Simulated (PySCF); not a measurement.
**C2H6O2: excited-state calculation (part 1 of 4)**

The run: excited-state calculation of C2H6O2. Method and program: NEVPT2/Sapporo-DZP, RHF (PySCF 2.14.0).

The geometry comes from this level: PBE0-D4/def2-TZVP.

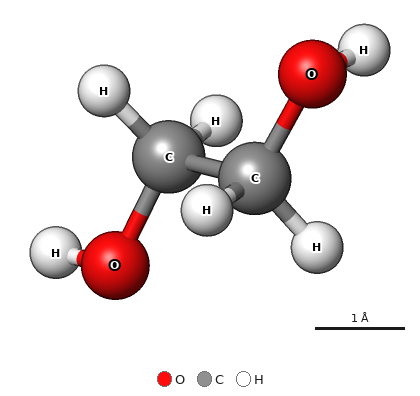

**Figure 1.** The structure (ball-and-stick view, seen at a tilt). Bond lengths as drawn: C–C 1.51 Å, C–H 1.09 to 1.10 Å, C–O 1.41 Å and H–O 0.96 Å.

**The input (job.py)**
```python
import numpy
from pyscf import gto, mcscf, mrpt
from pyscf import df

molecule = gto.Mole()
molecule.atom = '''
O   -1.732000   0.054800  -0.233100
C   -0.380800   0.456800  -0.281400
C    0.425300  -0.548600   0.513500
O    1.797400  -0.224600   0.528400
H   -2.268700   0.718300  -0.670600
H   -0.233000   1.454800   0.151200
H   -0.009800   0.482600  -1.318200
H    0.244000  -1.555600   0.116200
H    0.091100  -0.540900   1.552900
H    2.149700  -0.348800  -0.356200
'''
molecule.verbose = 4
molecule.spin = 0
molecule.max_memory = 1860
molecule.basis = 'sapporo-dzp'
molecule.build()

myscf = molecule.RHF()
myscf = myscf.density_fit(auxbasis=df.aug_etb(molecule, beta=2.0))
myscf.kernel()

cas = mcscf.CASSCF(myscf, 8, 6)
cas.fix_spin_(ss=0.0)
cas = cas.state_average_([1 / 4] * 4)
cas.kernel()
ci2 = mcscf.CASCI(myscf, cas.ncas, cas.nelecas)
ci2.fix_spin_(ss=0.0)
ci2.fcisolver.nroots = 4
ci2.kernel(cas.mo_coeff)
states = [ci2.e_tot[i] + mrpt.NEVPT(ci2, root=i).kernel() for i in range(4)]
energy = states[0]
print(f'total energy: {energy:.8f} hartree')

roots = (numpy.array(states[1:]) - states[0]) * 27.211386
print('state  energy (Eh)  excitation (eV)')
for i, e in enumerate(states):
    print('%3d %16.8f %9.4f' % (i, e, (e - states[0]) * 27.211386))
```

Machine: 1 thread of Intel Xeon @ 2.50GHz (Skylake/Cascade Lake), 189 GiB of memory available, shared host.

Run as:
```bash
OMP_NUM_THREADS=1 python job.py
```

**Output**
```
PySCF version 2.14.0

[INPUT] num. atoms = 10
[INPUT] num. electrons = 34
[INPUT] charge = 0
[INPUT] spin (= nelec alpha-beta = 2S) = 0
[INPUT] symmetry False subgroup None
[INPUT] Mole.unit = angstrom
[INPUT] Symbol           X                Y                Z      unit          X                Y                Z       unit  Magmom
[INPUT]  1 O     -1.732000000000   0.054800000000  -0.233100000000 AA   -3.273005647747   0.103556991626  -0.440495159636 Bohr   0.0
[INPUT]  2 C     -0.380800000000   0.456800000000  -0.281400000000 AA   -0.719607708234   0.863226893701  -0.531768931453 Bohr   0.0
[INPUT]  3 C      0.425300000000  -0.548600000000   0.513500000000 AA    0.803700520778  -1.036703751936   0.970374364964 Bohr   0.0
[INPUT]  4 O      1.797400000000  -0.224600000000   0.528400000000 AA    3.396593736293  -0.424432487577   0.998531284220 Bohr   0.0
[INPUT]  5 H     -2.268700000000   0.718300000000  -0.670600000000 AA   -4.287221658801   1.357390275275  -1.267250339133 Bohr   0.0
[INPUT]  6 H     -0.233000000000   1.454800000000   0.151200000000 AA   -0.440306187024   2.749173566017   0.285726590034 Bohr   0.0
[INPUT]  7 H     -0.009800000000   0.482600000000  -1.318200000000 AA   -0.018519316021   0.911981827715  -2.491036977402 Bohr   0.0
[INPUT]  8 H      0.244000000000  -1.555600000000   0.116200000000 AA    0.461093174394  -2.939657959373   0.219586175674 Bohr   0.0
[INPUT]  9 H      0.091100000000  -0.540900000000   1.552900000000 AA    0.172154049948  -1.022152860777   2.934555698837 Bohr   0.0
[INPUT] 10 H      2.149700000000  -0.348800000000  -0.356200000000 AA    4.062344249978  -0.659136472248  -0.673120445570 Bohr   0.0

nuclear repulsion = 130.713669498764
number of shells = 42
number of NR pGTOs = 202
number of NR cGTOs = 86
basis = sapporo-dzp
ecp = {}
ETB for O: l = 0, exps = 0.5730124 * 2^n , n = 0..14
ETB for O: l = 1, exps = 0.5614298381893859 * 2^n , n = 0..10
ETB for O: l = 2, exps = 0.5500814 * 2^n , n = 0..8
ETB for O: l = 3, exps = 0.8703343557107235 * 2^n , n = 0..4
ETB for O: l = 4, exps = 1.377036 * 2^n , n = 0..2
ETB for C: l = 0, exps = 0.2995788 * 2^n , n = 0..14
ETB for C: l = 1, exps = 0.30124536442999417 * 2^n , n = 0..10
ETB for C: l = 2, exps = 0.3029212 * 2^n , n = 0..8
ETB for C: l = 3, exps = 0.4523825015024343 * 2^n , n = 0..4
ETB for C: l = 4, exps = 0.675588 * 2^n , n = 0..2
ETB for H: l = 0, exps = 0.2438992 * 2^n , n = 0..6
ETB for H: l = 1, exps = 0.38494343319298224 * 2^n , n = 0..5
ETB for H: l = 2, exps = 0.607552 * 2^n , n = 0..3

******** <class 'pyscf.df.df_jk.DFRHF'> ********
method = DFRHF
initial guess = minao
damping factor = 0
level_shift factor = 0
DIIS = <class 'pyscf.scf.diis.CDIIS'>
diis_start_cycle = 1
diis_space = 8
diis_damp = 0
SCF conv_tol = 1e-09
SCF conv_tol_grad = None
SCF max_cycles = 50
direct_scf = False
Set gradient conv threshold to 3.16228e-05
Initial guess from minao.
******** <class 'pyscf.df.df.DF'> ********
auxbasis = {'O': [[0, [np.float64(9388.2351616), 1]], [0, [np.float64(4694.1175808), 1]], [0, [np.float64(2347.0587904), 1]], [0, [np.float64(1173.5293952), 1]], [0, [np.float64(586.7646976), 1]], [0, [np.float64(293.3823488), 1]], [0, [np.float64(146.6911744), 1]], [0, [np.float64(73.3455872), 1]], [0, [np.float64(36.6727936), 1]], [0, [np.float64(18.3363968), 1]], [0, [np.float64(9.1681984), 1]], [0, [np.float64(4.5840992), 1]], [0, [np.float64(2.2920496), 1]], [0, [np.float64(1.1460248), 1]], [0, [np.float64(0.5730124), 1]], [1, [np.float64(574.9041543059311), 1]], [1, [np.float64(287.45207715296556), 1]], [1, [np.float64(143.72603857648278), 1]], [1, [np.float64(71.86301928824139), 1]], [1, [np.float64(35.931509644120695), 1]], [1, [np.float64(17.965754822060347), 1]], [1, [np.float64(8.982877411030174), 1]], [1, [np.float64(4.491438705515087), 1]], [1, [np.float64(2.2457193527575434), 1]], [1, [np.float64(1.1228596763787717), 1]], [1, [np.float64(0.5614298381893859), 1]], [2, [np.float64(140.8208384), 1]], [2, [np.float64(70.4104192), 1]], [2, [np.float64(35.2052096), 1]], [2, [np.float64(17.6026048), 1]], [2, [np.float64(8.8013024), 1]], [2, [np.float64(4.4006512), 1]], [2, [np.float64(2.2003256), 1]], [2, [np.float64(1.1001628), 1]], [2, [np.float64(0.5500814), 1]], [3, [np.float64(13.925349691371576), 1]], [3, [np.float64(6.962674845685788), 1]], [3, [np.float64(3.481337422842894), 1]], [3, [np.float64(1.740668711421447), 1]], [3, [np.float64(0.8703343557107235), 1]], [4, [np.float64(5.508144), 1]], [4, [np.float64(2.754072), 1]], [4, [np.float64(1.377036), 1]]], 'C': [[0, [np.float64(4908.2990592), 1]], [0, [np.float64(2454.1495296), 1]], [0, [np.float64(1227.0747648), 1]], [0, [np.float64(613.5373824), 1]], [0, [np.float64(306.7686912), 1]], [0, [np.float64(153.3843456), 1]], [0, [np.float64(76.6921728), 1]], [0, [np.float64(38.3460864), 1]], [0, [np.float64(19.1730432), 1]], [0, [np.float64(9.5865216), 1]], [0, [np.float64(4.7932608), 1]], [0, [np.float64(2.3966304), 1]], [0, [np.float64(1.1983152), 1]], [0, [np.float64(0.5991576), 1]], [0, [np.float64(0.2995788), 1]], [1, [np.float64(308.475253176314), 1]], [1, [np.float64(154.237626588157), 1]], [1, [np.float64(77.1188132940785), 1]], [1, [np.float64(38.55940664703925), 1]], [1, [np.float64(19.279703323519627), 1]], [1, [np.float64(9.639851661759813), 1]], [1, [np.float64(4.819925830879907), 1]], [1, [np.float64(2.4099629154399533), 1]], [1, [np.float64(1.2049814577199767), 1]], [1, [np.float64(0.6024907288599883), 1]], [1, [np.float64(0.30124536442999417), 1]], [2, [np.float64(77.5478272), 1]], [2, [np.float64(38.7739136), 1]], [2, [np.float64(19.3869568), 1]], [2, [np.float64(9.6934784), 1]], [2, [np.float64(4.8467392), 1]], [2, [np.float64(2.4233696), 1]], [2, [np.float64(1.2116848), 1]], [2, [np.float64(0.6058424), 1]], [2, [np.float64(0.3029212), 1]], [3, [np.float64(7.238120024038949), 1]], [3, [np.float64(3.6190600120194745), 1]], [3, [np.float64(1.8095300060097372), 1]], [3, [np.float64(0.9047650030048686), 1]], [3, [np.float64(0.4523825015024343), 1]], [4, [np.float64(2.702352), 1]], [4, [np.float64(1.351176), 1]], [4, [np.float64(0.675588), 1]]], 'H': [[0, [np.float64(15.6095488), 1]], [0, [np.float64(7.8047744), 1]], [0, [np.float64(3.9023872), 1]], [0, [np.float64(1.9511936), 1]], [0, [np.float64(0.9755968), 1]], [0, [np.float64(0.4877984), 1]], [0, [np.float64(0.2438992), 1]], [1, [np.float64(12.318189862175432), 1]], [1, [np.float64(6.159094931087716), 1]], [1, [np.float64(3.079547465543858), 1]], [1, [np.float64(1.539773732771929), 1]], [1, [np.float64(0.7698868663859645), 1]], [1, [np.float64(0.38494343319298224), 1]], [2, [np.float64(4.860416), 1]], [2, [np.float64(2.430208), 1]], [2, [np.float64(1.215104), 1]], [2, [np.float64(0.607552), 1]]]}
init E= -229.425493158684
  HOMO = -0.327011092382613  LUMO = 0.0939777966846043  gap/eV = 11.45569
cycle= 1 E= -228.840626086858  delta_E= 0.585  |g|= 0.662  |ddm|= 2.77
  HOMO = -0.406679219979091  LUMO = 0.159571311551257  gap/eV = 15.40846
cycle= 2 E= -228.91426605602  delta_E= -0.0736  |g|= 0.355  |ddm|= 0.615
  HOMO = -0.440492609761766  LUMO = 0.17378151012412  gap/eV = 16.71525
cycle= 3 E= -228.9377068643  delta_E= -0.0234  |g|= 0.0528  |ddm|= 0.235
  HOMO = -0.43684832276524  LUMO = 0.17811019822305  gap/eV = 16.73387
cycle= 4 E= -228.938518664486  delta_E= -0.000812  |g|= 0.00944  |ddm|= 0.0494
  HOMO = -0.439406903181008  LUMO = 0.177557323741939  gap/eV = 16.78845
cycle= 5 E= -228.938551369764  delta_E= -3.27e-05  |g|= 0.00221  |ddm|= 0.0138
  HOMO = -0.439050080343288  LUMO = 0.177695250729953  gap/eV = 16.78250
cycle= 6 E= -228.938553598921  delta_E= -2.23e-06  |g|= 0.00083  |ddm|= 0.00346
  HOMO = -0.439342165972152  LUMO = 0.17767051748542  gap/eV = 16.78977
cycle= 7 E= -228.938553866673  delta_E= -2.68e-07  |g|= 0.000205  |ddm|= 0.00129
  HOMO = -0.439345333843874  LUMO = 0.177671414417713  gap/eV = 16.78988
cycle= 8 E= -228.938553887709  delta_E= -2.1e-08  |g|= 6.91e-05  |ddm|= 0.000381
  HOMO = -0.439347021125867  LUMO = 0.17767295119025  gap/eV = 16.78997
cycle= 9 E= -228.938553889182  delta_E= -1.47e-09  |g|= 1.78e-05  |ddm|= 7.9e-05
  HOMO = -0.439346920584935  LUMO = 0.177672774086708  gap/eV = 16.78996
cycle= 10 E= -228.938553889343  delta_E= -1.61e-10  |g|= 4.98e-06  |ddm|= 2.89e-05
  HOMO = -0.439346616450916  LUMO = 0.177672620732115  gap/eV = 16.78995
```

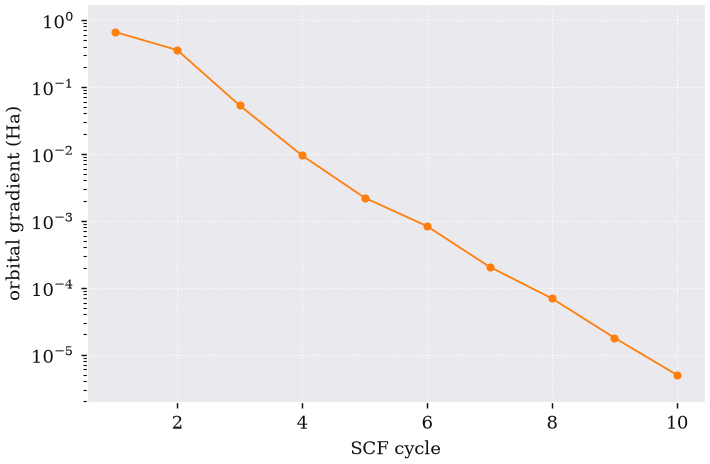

**Figure 2.** Convergence of the self-consistent field: orbital gradient against the SCF cycle. The residual falls at every step.

```
Extra cycle  E= -228.938553889359  delta_E= -1.63e-11  |g|= 2.35e-06  |ddm|= 7.65e-06
converged SCF energy = -228.938553889359

******** <class 'pyscf.mcscf.addons.StateAverageDFCASSCF'> ********
CAS (3e+3e, 8o), ncore = 14, nvir = 64
max_cycle_macro = 50
max_cycle_micro = 4
conv_tol = 1e-07
conv_tol_grad = None
orbital rotation max_stepsize = 0.02
orbital rotation threshold for CI restart = 0.01
augmented hessian ah_max_cycle = 30
augmented hessian ah_conv_tol = 1e-12
augmented hessian ah_linear dependence = 1e-14
augmented hessian ah_level shift = 1e-08
augmented hessian ah_start_tol = 2.5
augmented hessian ah_start_cycle = 3
augmented hessian ah_grad_trust_region = 3
kf_trust_region = 3
kf_interval = 4
ci_response_space = 4
ci_grad_trust_region = 3
with_dep4 0
natorb = False
canonicalization = True
sorting_mo_energy = False
ao2mo_level = 2
internal_rotation = False
******** <class 'pyscf.mcscf.addons.StateAverageSpinPenaltyFCISolver'> ********
max. cycles = 50
conv_tol = 1e-08
davidson only = True
linear dependence = 1e-12
level shift = 0.001
max iter space = 12
nroots = 4
pspace_size = 400
spin = None
State-average over 4 states with weights [0.25, 0.25, 0.25, 0.25]
DFCASCI/DFCASSCF: density fitting for JK matrix and 2e integral transformation
CASCI E = -228.653677565803  S^2 = 0.0000000
Set conv_tol_grad to 0.000316228
macro iter   1 ( 21 JK    4 micro), CASSCF E = -228.676777361538  dE = -2.30997957e-02  S^2 = 0.0000000
               |grad[o]|=0.197  |ddm|=0.0541  |maxRot[o]|= 0.22
macro iter   2 ( 21 JK    4 micro), CASSCF E = -228.687680770553  dE = -1.09034090e-02  S^2 = 0.0000000
               |grad[o]|=0.0639  |ddm|=0.0794  |maxRot[o]|=0.222
macro iter   3 ( 21 JK    4 micro), CASSCF E = -228.701321404020  dE = -1.36406335e-02  S^2 = 0.0000000
               |grad[o]|=0.0426  |ddm|=0.0383  |maxRot[o]|=0.275
macro iter   4 ( 21 JK    4 micro), CASSCF E = -228.713862233466  dE = -1.25408294e-02  S^2 = 0.0000000
               |grad[o]|=0.0387  |ddm|=0.0214  |maxRot[o]|=0.289
macro iter   5 ( 20 JK    4 micro), CASSCF E = -228.715139574586  dE = -1.27734112e-03  S^2 = 0.0000000
               |grad[o]|=0.0159  |ddm|=0.00912  |maxRot[o]|=0.0835
macro iter   6 ( 15 JK    4 micro), CASSCF E = -228.715674110082  dE = -5.34535496e-04  S^2 = 0.0000000
               |grad[o]|=0.00516  |ddm|=0.00876  |maxRot[o]|=0.0693
macro iter   7 ( 16 JK    4 micro), CASSCF E = -228.715882541681  dE = -2.08431599e-04  S^2 = 0.0000000
               |grad[o]|=0.00463  |ddm|=0.00691  |maxRot[o]|=0.052
macro iter   8 ( 14 JK    4 micro), CASSCF E = -228.716012761153  dE = -1.30219473e-04  S^2 = 0.0000000
               |grad[o]|=0.00317  |ddm|=0.00671  |maxRot[o]|=0.0408
macro iter   9 ( 14 JK    4 micro), CASSCF E = -228.716136953485  dE = -1.24192332e-04  S^2 = 0.0000000
               |grad[o]|=0.00341  |ddm|=0.00651  |maxRot[o]|=0.0318
macro iter  10 ( 12 JK    4 micro), CASSCF E = -228.716298925878  dE = -1.61972393e-04  S^2 = 0.0000000
               |grad[o]|=0.00223  |ddm|=0.00971  |maxRot[o]|=0.0441
macro iter  11 ( 11 JK    4 micro), CASSCF E = -228.716711306614  dE = -4.12380737e-04  S^2 = 0.0000000
               |grad[o]|=0.00173  |ddm|=0.0179  |maxRot[o]|=0.0677
macro iter  12 ( 12 JK    4 micro), CASSCF E = -228.719613882077  dE = -2.90257546e-03  S^2 = 0.0000000
               |grad[o]|=0.00299  |ddm|=0.0403  |maxRot[o]|=0.132
macro iter  13 ( 15 JK    4 micro), CASSCF E = -228.726630704040  dE = -7.01682196e-03  S^2 = 0.0000000
               |grad[o]|=0.00891  |ddm|=0.0323  |maxRot[o]|=0.153
macro iter  14 ( 12 JK    4 micro), CASSCF E = -228.727104178686  dE = -4.73474646e-04  S^2 = 0.0000000
               |grad[o]|=0.00612  |ddm|=0.0143  |maxRot[o]|=0.0515
macro iter  15 ( 10 JK    4 micro), CASSCF E = -228.727120180334  dE = -1.60016486e-05  S^2 = 0.0000000
               |grad[o]|=0.00156  |ddm|=0.00421  |maxRot[o]|=0.0048
macro iter  16 ( 10 JK    3 micro), CASSCF E = -228.727120913070  dE = -7.32735657e-07  S^2 = 0.0000000
               |grad[o]|=0.000372  |ddm|=0.000891  |maxRot[o]|=0.00128
macro iter  17 (  4 JK    1 micro), CASSCF E = -228.727120948217  dE = -3.51473091e-08  S^2 = 0.0000000
               |grad[o]|=9.52e-05  |ddm|=0.000131  |maxRot[o]|=0.000103
1-step CASSCF converged in  17 macro (249 JK  64 micro) steps
CASSCF canonicalization
Density matrix diagonal elements [1.93072959 1.53771391 1.73042406 0.39957183 0.33465386 0.01717417
 0.02341717 0.02631541]
CASSCF energy = -228.727120948217
CASCI E = -228.727120948217  E(CI) = -8.77713899248550  S^2 = 0.0000000
CASCI state-averaged energy = -228.727120948217
CASCI energy for each state
  State 0 weight 0.25  E = -228.977908928675 S^2 = 0.0000000
  State 1 weight 0.25  E = -228.691917789333 S^2 = 0.0000000
  State 2 weight 0.25  E = -228.655215978314 S^2 = 0.0000000
  State 3 weight 0.25  E = -228.583441096547 S^2 = 0.0000000

******** <class 'pyscf.mcscf.df.DFCASCI'> ********
CAS (3e+3e, 8o), ncore = 14, nvir = 64
natorb = False
canonicalization = True
sorting_mo_energy = False
******** <class 'pyscf.fci.addons.SpinPenaltyFCISolver'> ********
max. cycles = 200
conv_tol = 1e-08
davidson only = True
linear dependence = 1e-12
level shift = 0.001
max iter space = 12
nroots = 4
pspace_size = 400
spin = None
DFCASCI/DFCASSCF: density fitting for JK matrix and 2e integral transformation

WARN: Mulitple states found in CASCI solver. First state is used to compute the Fock matrix and natural orbitals in active space.

Density matrix diagonal elements [1.97618583 1.98676558 1.98533287 0.00254202 0.00447481 0.01416998
 0.01428975 0.01623916]
CASCI converged
CASCI state   0  E = -228.977908928600  E(CI) = -9.02792697286864  S^2 = 0.0000000
CASCI state   1  E = -228.691917787798  E(CI) = -8.74193583206630  S^2 = 0.0000000
CASCI state   2  E = -228.655215975970  E(CI) = -8.70523402023809  S^2 = 0.0000000
CASCI state   3  E = -228.583441092658  E(CI) = -8.63345913692572  S^2 = 0.0000000

******** <class 'pyscf.mrpt.nevpt2.NEVPT'> ********
NEVPT2 (3e+3e, 8o), ncore = 14, nvir = 64
root = 0
Natural occ [1.99104615e+00 1.98606436e+00 1.97715254e+00 2.31719281e-02
 1.35117348e-02 8.78340167e-03 1.64976636e-04 1.04904158e-04]
Natural orbital (expansion on meta-Lowdin AOs) in CAS space
               #1        #2        #3        #4        #5
0 O 1s          -0.00000  -0.00006   0.00001   0.00001  -0.00009
0 O 2s          -0.00291   0.02728  -0.00066   0.00216   0.05264
0 O 3s           0.00005   0.00564  -0.00101   0.00006   0.01982
0 O 2px         -0.10730   0.05509   0.00592  -0.00204   0.07177
0 O 2py          0.45805   0.01827  -0.00634   0.00640   0.02465
0 O 2pz          0.81495   0.04114  -0.01607   0.00930   0.01175
0 O 3px         -0.00751   0.00107  -0.00065   0.00025   0.01235
0 O 3py          0.03283  -0.00049  -0.00026  -0.00683  -0.01658
0 O 3pz          0.05811   0.00497  -0.00344  -0.00983  -0.02861
0 O 3dxy         0.00172   0.00444   0.00067  -0.00063   0.01055
0 O 3dyz         0.01283   0.00082  -0.00036   0.00047  -0.00144
0 O 3dz^2       -0.01479  -0.00189   0.00078  -0.00112  -0.00406
0 O 3dxz         0.00843  -0.00293   0.00047  -0.00043  -0.00889
0 O 3dx2-y2     -0.01054  -0.00072   0.00025  -0.00078  -0.00023
1 C 1s           0.00000   0.00023   0.00007  -0.00005   0.00039
1 C 2s           0.00483  -0.09642  -0.01723   0.00561  -0.15371
1 C 3s           0.00049   0.00133  -0.00283  -0.00259   0.01717
1 C 2px          0.01733  -0.05885  -0.00949   0.01238   0.06981
1 C 2py         -0.06641   0.10632   0.01872  -0.01605   0.09843
1 C 2pz         -0.10326  -0.08971   0.01548  -0.01213  -0.08991
1 C 3px         -0.00266   0.02120  -0.00211   0.00388   0.13332
1 C 3py          0.01529   0.00441   0.00129  -0.01169   0.01666
1 C 3pz          0.02704  -0.00103  -0.00091  -0.00504  -0.01962
1 C 3dxy        -0.02101   0.00821   0.00057   0.00170   0.01793
1 C 3dyz        -0.01213   0.00528   0.00032   0.00537   0.01275
1 C 3dz^2        0.00629  -0.01034   0.00189  -0.00469  -0.04302
1 C 3dxz        -0.04218  -0.00345  -0.00005   0.00447   0.02448
1 C 3dx2-y2      0.01434   0.01400   0.00069  -0.00726   0.06059
2 C 1s           0.00003   0.00005   0.00032  -0.00016   0.00002
2 C 2s          -0.00942   0.00378  -0.03058   0.02228   0.01284
2 C 3s          -0.00064   0.00034  -0.00659   0.01542  -0.00076
2 C 2px          0.00565   0.01300  -0.04348  -0.00446  -0.07267
2 C 2py         -0.01916  -0.06061  -0.00843   0.01583   0.24751
2 C 2pz         -0.00999   0.00609  -0.01816   0.07932  -0.06449
2 C 3px         -0.00215  -0.01483  -0.01084   0.03955  -0.08491
2 C 3py         -0.00458   0.01968  -0.00108   0.02544   0.16777
2 C 3pz         -0.00369  -0.00521   0.00391   0.04952  -0.03602
2 C 3dxy        -0.00164   0.04187  -0.00594   0.01068   0.16529
2 C 3dyz        -0.00400   0.00305  -0.00185   0.01495  -0.02157
2 C 3dz^2        0.00607  -0.00044   0.00789   0.00746  -0.00134
2 C 3dxz        -0.00386  -0.01197  -0.01558   0.06125  -0.03682
2 C 3dx2-y2      0.00640  -0.01514  -0.00347  -0.00948  -0.06416
3 O 1s          -0.00000  -0.00000  -0.00039  -0.00077   0.00004
3 O 2s           0.01310   0.00182   0.16118   0.27853  -0.00273
3 O 3s          -0.00172   0.00274  -0.02868   0.00261   0.01298
3 O 2px          0.01382  -0.22621   0.21158   0.18556   0.03480
3 O 2py         -0.03231   0.90843  -0.13201  -0.05957  -0.10191
3 O 2pz          0.00333  -0.21916  -0.76519  -0.43784   0.02683
3 O 3px         -0.00111  -0.01149  -0.03417  -0.01636  -0.19014
3 O 3py         -0.00134   0.03941  -0.00330   0.05807   0.76936
3 O 3pz          0.00029  -0.01109   0.01930   0.26827  -0.19713
3 O 3dxy         0.00177  -0.01295  -0.00091  -0.01012   0.01500
3 O 3dyz        -0.00025  -0.01679   0.01605   0.01469  -0.02265
```

Time and hardware: the PySCF run behind this (10 atoms in its input) took 3.7 min (wall time) on one thread of Intel Xeon at 2.5 GHz (Skylake/Cascade Lake). The machine was shared with other jobs.
